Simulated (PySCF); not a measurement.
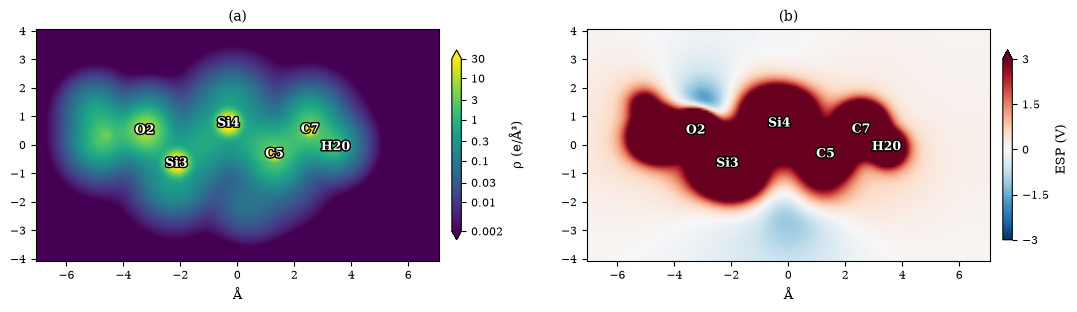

Figure. C5H14O2Si2 (SMILES CO[SiH2][SiH2]C(C)(C)C=O). (a) electron density; (b) molecular electrostatic potential on the plane of atoms C5, C7 and H20.

Geometry: GFN2-xTB.

Theory: PBE0/pcSseg-1, SCF density, gas phase, non-relativistic in PySCF.

The calculation's input:

```
{"job": {"kind": "nmr", "xc": "PBE0", "basis": "pcSseg-1"}, "charge": 0, "multiplicity": 1}
C      4.144386     0.453457     0.831882
O      2.754265     0.549554     0.790936
Si     1.694535    -0.527544     0.179706
Si    -0.200606     0.677189     0.683286
C     -1.699127    -0.092362    -0.305313
C     -1.372313    -0.064608    -1.796088
C     -2.994597     0.647728    -0.012173
C     -1.681276    -1.459428     0.229890
O     -0.859114    -2.304097    -0.051349
H      4.537972     1.378555     1.252692
H      4.553019     0.311999    -0.170660
H      4.454782    -0.388131     1.455479
H      1.974933    -0.735409    -1.253461
H      1.897356    -1.839113     0.808737
H     -0.290655     2.105675     0.318873
H     -0.621075     0.653979     2.098764
H     -2.247905    -0.359540    -2.374799
H     -1.073774     0.931789    -2.113320
H     -0.568577    -0.761923    -2.016355
H     -3.837981     0.168475    -0.509803
H     -2.928873     1.671980    -0.371666
H     -3.197628     0.674015     1.055918
H     -2.442499    -1.665256     1.010598
```

Command:

```sh
OMP_NUM_THREADS=1 python probes_run.py task.json out
```

Question: What do the fields say about this system?

Answer:
- The section cuts through O, Si, C and H sites.
- Si–O (1.63 Å): the density is about 1.1 e/Å³ at the midpoint.
- C–Si (1.95 Å): the density is about 0.83 e/Å³ at the midpoint.
- Si–Si (2.30 Å): ρ is about 0.7 e/Å³ halfway.
- C–H (1.09 Å): ρ at the midpoint is about 2 e/Å³.
- Outside the dense part of the molecule the potential is most negative (−1.6 V) near O2.

The PBE0/pcSseg-1 NMR shielding run behind this (23 atoms in its input) took 2.4 min of wall time on one thread of Intel Xeon at 2.7 GHz, with a peak memory of 1 GiB. The host was shared with other jobs.
